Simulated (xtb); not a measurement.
C2H7BrGa (charge −1): energy and gradient calculation (part 1 of 2)

- system: C2H7BrGa, charge −1, multiplicity 3, SMILES C[CH2][GaH2-][Br]
- method: GFN2-xTB (xtb 6.7.1)

The run did not end well. The geometry is that of the parent species in another charge or spin state. The geometry comes from this level: GFN2-xTB.

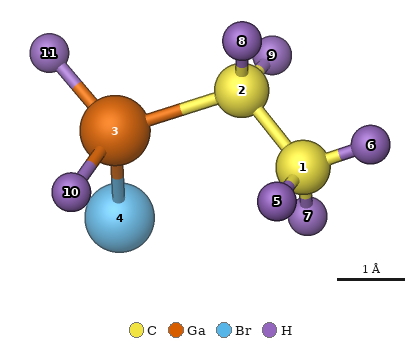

*The input geometry (ball-and-stick view, seen at a tilt; atoms are numbered from 1 in the order of the input). Sticks mark near contacts.*

The input (struc.xyz):
```
11

C     -0.48263000     1.35668000     0.33818000
C     -0.28808000    -0.10622000     0.75407000
Ga     0.77021000    -1.19586000    -0.61472000
Br    -0.48290000    -1.35166000    -2.55029000
H      0.48604000     1.84593000     0.20572000
H     -1.05058000     1.92595000     1.08356000
H     -1.01837000     1.41851000    -0.61244000
H      0.20333000    -0.12027000     1.74150000
H     -1.28466000    -0.54872000     0.93292000
H      2.11593000    -0.53565000    -1.07865000
H      1.03172000    -2.68870000    -0.19985000
```

File xtb.inp:
```
$chrg -1
$spin 2
$end
```

Launched with:
```bash
xtb struc.xyz --grad --gfn 2 --json -I xtb.inp | tee run.log
```

Output:
```
* xtb version 6.7.1
   ID    Z sym.   atoms
    1    6 C      1, 2
    2   31 Ga     3
    3   35 Br     4
    4    1 H      5-11

           -------------------------------------------------
          |                Calculation Setup                |
           -------------------------------------------------

          program call               : xtb struc.xyz --grad --gfn 2 --json -I xtb.inp
          coordinate file            : struc.xyz
          omp threads                :                     1

           -------------------------------------------------
          |                 G F N 2 - x T B                 |
           -------------------------------------------------

      * Hamiltonian:
        H0-scaling (s, p, d)           1.850000    2.230000    2.230000
        zeta-weighting                 0.500000
      * Dispersion:
        s8                             2.700000
        a1                             0.520000
        a2                             5.000000
        s9                             5.000000
      * Repulsion:
        kExp                           1.500000    1.000000
        rExp                           1.000000
      * Coulomb:
        alpha                          2.000000
        third order                    shell-resolved
        anisotropic                    true
        a3                             3.000000
        a5                             4.000000
        cn-shift                       1.200000
        cn-exp                         4.000000
        max-rad                        5.000000

          ...................................................
          :                      SETUP                      :
          :.................................................:
          :  # basis functions                  35          :
          :  # atomic orbitals                  33          :
          :  # shells                           17          :
          :  # electrons                        26          :
          :  max. iterations                   250          :
          :  Hamiltonian                  GFN2-xTB          :
          :  restarted?                      false          :
          :  GBSA solvation                  false          :
          :  PC potential                    false          :
          :  electronic temp.          300.0000000     K    :
          :  accuracy                    1.0000000          :
          :  -> integral cutoff          0.2500000E+02      :
          :  -> integral neglect         0.1000000E-07      :
          :  -> SCF convergence          0.1000000E-05 Eh   :
          :  -> wf. convergence          0.1000000E-03 e    :
          :  Broyden damping             0.4000000          :
          :  net charge                         -1          :
          :  unpaired electrons                  2          :
          ...................................................

 iter      E             dE          RMSdq      gap      omega  full diag
   1    -13.0732357 -0.130732E+02  0.114E+01    0.13       0.0  T
   2    -13.1492374 -0.760016E-01  0.726E+00    0.43       1.0  T
   3    -13.1866680 -0.374306E-01  0.997E+00    0.26       1.0  T
   4    -13.1652790  0.213890E-01  0.111E+01    0.26       1.0  T
   5    -13.2378693 -0.725903E-01  0.451E+00    0.31       1.0  T
   6    -13.2433495 -0.548019E-02  0.421E+00    0.26       1.0  T
   7    -13.2433412  0.835100E-05  0.387E+00    0.25       1.0  T
   8    -13.2434553 -0.114105E-03  0.356E+00    0.25       1.0  T
   9    -13.2379537  0.550158E-02  0.415E+00    0.23       1.0  T
  10    -13.2411840 -0.323029E-02  0.368E+00    0.23       1.0  T
  11    -13.2463500 -0.516598E-02  0.294E+00    0.23       1.0  T
  12    -13.2384760  0.787398E-02  0.434E+00    0.20       1.0  T
  13    -13.2503398 -0.118638E-01  0.547E+00    0.19       1.0  T
  14    -13.2481443  0.219552E-02  0.310E+00    0.19       1.0  T
  15    -13.2355424  0.126019E-01  0.629E+00    0.30       1.0  T
  16    -13.2475838 -0.120414E-01  0.539E+00    0.32       1.0  T
  17    -13.2479525 -0.368729E-03  0.530E+00    0.31       1.0  T
  18    -13.2448007  0.315184E-02  0.504E+00    0.24       1.0  T
  19    -13.2451382 -0.337580E-03  0.497E+00    0.28       1.0  T
  20    -13.2455286 -0.390319E-03  0.456E+00    0.29       1.0  T
  21    -13.2413414  0.418715E-02  0.442E+00    0.35       1.0  T
  22    -13.2334067  0.793474E-02  0.574E+00    0.38       1.0  T
  23    -13.2283388  0.506790E-02  0.641E+00    0.38       1.0  T
  24    -13.1953896  0.329492E-01  0.752E+00    0.36       1.0  T
  25    -13.2076376 -0.122480E-01  0.750E+00    0.37       1.0  T
  26    -13.2085458 -0.908125E-03  0.750E+00    0.37       1.0  T
  27    -13.2263201 -0.177744E-01  0.587E+00    0.38       1.0  T
  28    -13.2286876 -0.236751E-02  0.530E+00    0.37       1.0  T
  29    -13.2370820 -0.839440E-02  0.424E+00    0.37       1.0  T
  30    -13.2401784 -0.309634E-02  0.339E+00    0.37       1.0  T
  31    -13.2437904 -0.361202E-02  0.233E+00    0.35       1.0  T
  32    -13.2456227 -0.183232E-02  0.167E+00    0.33       1.0  T
  33    -13.2464375 -0.814783E-03  0.140E+00    0.33       1.0  T
  34    -13.2485152 -0.207772E-02  0.126E+00    0.29       1.0  T
  35    -13.2501205 -0.160529E-02  0.146E+00    0.24       1.0  T
  36    -13.2502148 -0.942924E-04  0.148E+00    0.24       1.0  T
  37    -13.2499295  0.285270E-03  0.145E+00    0.25       1.0  T
  38    -13.2493038  0.625694E-03  0.139E+00    0.26       1.0  T
  39    -13.2489803  0.323491E-03  0.141E+00    0.27       1.0  T
  40    -13.2500137 -0.103338E-02  0.148E+00    0.25       1.0  T
  41    -13.2501132 -0.994546E-04  0.149E+00    0.24       1.0  T
  42    -13.2500752  0.380123E-04  0.148E+00    0.25       1.0  T
  43    -13.2484940  0.158118E-02  0.137E+00    0.29       1.0  T
  44    -13.2463311  0.216292E-02  0.151E+00    0.34       1.0  T
  45    -13.2464099 -0.788282E-04  0.150E+00    0.34       1.0  T
  46    -13.2473783 -0.968421E-03  0.138E+00    0.32       1.0  T
  47    -13.2483552 -0.976857E-03  0.130E+00    0.30       1.0  T
  48    -13.2507960 -0.244082E-02  0.145E+00    0.24       1.0  T
  49    -13.2524752 -0.167923E-02  0.171E+00    0.21       1.0  T
  50    -13.2558559 -0.338071E-02  0.237E+00    0.17       1.0  T
  51    -13.2747501 -0.188941E-01  0.715E+00    0.14       1.0  T
  52    -13.3035371 -0.287870E-01  0.951E+00    0.18       1.0  T
  53    -13.3188928 -0.153557E-01  0.107E+01    0.22       1.0  T
  54    -13.3147480  0.414478E-02  0.105E+01    0.21       1.0  T
  55    -13.3272217 -0.124737E-01  0.111E+01    0.24       1.0  T
  56    -13.3259749  0.124676E-02  0.110E+01    0.24       1.0  T
  57    -13.3305610 -0.458608E-02  0.111E+01    0.25       1.0  T
  58    -13.3844810 -0.539200E-01  0.101E+01    0.36       1.0  T
  59    -13.4427046 -0.582236E-01  0.104E+01    0.45       1.0  T
  60    -13.4519015 -0.919693E-02  0.106E+01    0.47       1.0  T
  61    -13.4227077  0.291938E-01  0.977E+00    0.42       1.0  T
  62    -13.3616146  0.610931E-01  0.794E+00    0.30       1.0  T
  63    -13.3390788  0.225358E-01  0.595E+00    0.23       1.0  T
  64    -13.3885285 -0.494497E-01  0.513E+00    0.32       1.0  T
  65    -13.4883786 -0.998501E-01  0.509E+00    0.47       1.0  T
  66    -13.5211002 -0.327216E-01  0.525E+00    0.51       1.0  T
  67    -13.4964394  0.246608E-01  0.499E+00    0.48       1.0  T
  68    -13.4378351  0.586043E-01  0.463E+00    0.40       1.0  T
  69    -13.3981064  0.397287E-01  0.435E+00    0.33       1.0  T
  70    -13.3748069  0.232995E-01  0.433E+00    0.29       1.0  T
  71    -13.3808996 -0.609269E-02  0.428E+00    0.30       1.0  T
  72    -13.3800666  0.832990E-03  0.431E+00    0.30       1.0  T
  73    -13.3831322 -0.306559E-02  0.430E+00    0.31       1.0  T
  74    -13.3845058 -0.137356E-02  0.420E+00    0.31       1.0  T
  75    -13.3803487  0.415704E-02  0.414E+00    0.30       1.0  T
  76    -13.3812275 -0.878784E-03  0.380E+00    0.29       1.0  T
  77    -13.3737971  0.743040E-02  0.358E+00    0.28       1.0  T
  78    -13.3678248  0.597235E-02  0.339E+00    0.26       1.0  T
  79    -13.3584196  0.940520E-02  0.323E+00    0.24       1.0  T
  80    -13.3499910  0.842856E-02  0.310E+00    0.23       1.0  T
  81    -13.3404514  0.953958E-02  0.296E+00    0.21       1.0  T
  82    -13.3299417  0.105097E-01  0.280E+00    0.19       1.0  T
  83    -13.3167714  0.131703E-01  0.262E+00    0.16       1.0  T
  84    -13.3029652  0.138062E-01  0.252E+00    0.14       1.0  T
  85    -13.2881872  0.147780E-01  0.275E+00    0.12       1.0  T
  86    -13.2736603  0.145269E-01  0.354E+00    0.12       1.0  T
  87    -13.2602158  0.134445E-01  0.452E+00    0.15       1.0  T
  88    -13.2515941  0.862171E-02  0.393E+00    0.24       1.0  T
  89    -13.2471353  0.445879E-02  0.186E+00    0.35       1.0  T
  90    -13.2452522  0.188308E-02  0.160E+00    0.37       1.0  T
  91    -13.2430733  0.217887E-02  0.177E+00    0.38       1.0  T
  92    -13.2389010  0.417231E-02  0.244E+00    0.38       1.0  T
  93    -13.2273712  0.115299E-01  0.350E+00    0.35       1.0  T
  94    -13.1851166  0.422545E-01  0.589E+00    0.30       1.0  T
  95    -13.0957473  0.893693E-01  0.182E+01    0.19       1.0  T
  96    -13.2167705 -0.121023E+00  0.496E+00    0.31       1.0  T
  97    -13.1258303  0.909403E-01  0.113E+01    0.20       1.0  T
  98    -13.1168643  0.896597E-02  0.123E+01    0.21       1.0  T
  99    -13.1312567 -0.143923E-01  0.107E+01    0.22       1.0  T
 100    -13.1047862  0.264704E-01  0.211E+01    0.21       1.0  T
 101    -13.1477193 -0.429330E-01  0.280E+01    0.30       1.0  T
 102    -13.2689668 -0.121248E+00  0.312E+01    0.39       1.0  T
 103    -13.1195599  0.149407E+00  0.255E+01    0.24       1.0  T
 104    -13.1351812 -0.156212E-01  0.121E+01    0.12       1.0  T
 105    -13.1033241  0.318571E-01  0.202E+01    0.18       1.0  T
 106    -13.1363910 -0.330669E-01  0.892E+00    0.13       1.0  T
 107    -13.1877578 -0.513669E-01  0.284E+01    0.33       1.0  T
 108    -13.1147162  0.730417E-01  0.197E+01    0.17       1.0  T
 109    -13.1192578 -0.454160E-02  0.222E+01    0.21       1.0  T
 110    -13.1301380 -0.108802E-01  0.234E+01    0.26       1.0  T
 111    -13.1220228  0.811512E-02  0.223E+01    0.23       1.0  T
 112    -13.1343033 -0.122805E-01  0.225E+01    0.28       1.0  T
 113    -13.1351914 -0.888072E-03  0.222E+01    0.28       1.0  T
 114    -13.1583877 -0.231962E-01  0.224E+01    0.33       1.0  T
 115    -13.1854183 -0.270306E-01  0.231E+01    0.36       1.0  T
 116    -13.1870990 -0.168069E-02  0.231E+01    0.36       1.0  T
 117    -13.1743300  0.127689E-01  0.224E+01    0.35       1.0  T
 118    -13.1853019 -0.109719E-01  0.219E+01    0.36       1.0  T
 119    -13.2115000 -0.261980E-01  0.219E+01    0.39       1.0  T
 120    -13.2233750 -0.118751E-01  0.221E+01    0.40       1.0  T
 121    -13.2218490  0.152600E-02  0.221E+01    0.40       1.0  T
 122    -13.2233909 -0.154182E-02  0.220E+01    0.40       1.0  T
 123    -13.2177683  0.562258E-02  0.220E+01    0.40       1.0  T
 124    -13.2400580 -0.222897E-01  0.223E+01    0.41       1.0  T
 125    -13.2122740  0.277839E-01  0.218E+01    0.39       1.0  T
 126    -13.1803021  0.319719E-01  0.209E+01    0.36       1.0  T
 127    -13.1919065 -0.116044E-01  0.203E+01    0.37       1.0  T
 128    -13.1849390  0.696745E-02  0.196E+01    0.36       1.0  T
 129    -13.1757691  0.916990E-02  0.186E+01    0.34       1.0  T
 130    -13.1572319  0.185372E-01  0.171E+01    0.29       1.0  T
 131    -13.1490028  0.822920E-02  0.149E+01    0.20       1.0  T
 132    -13.1575462 -0.854348E-02  0.107E+01    0.08       1.0  T
```

Time and hardware: the xtb run behind this (11 atoms in its input) lasted 0.26 s of wall time on one thread of AMD EPYC 9R45 (Zen 5). The host was shared, so the time is rough.
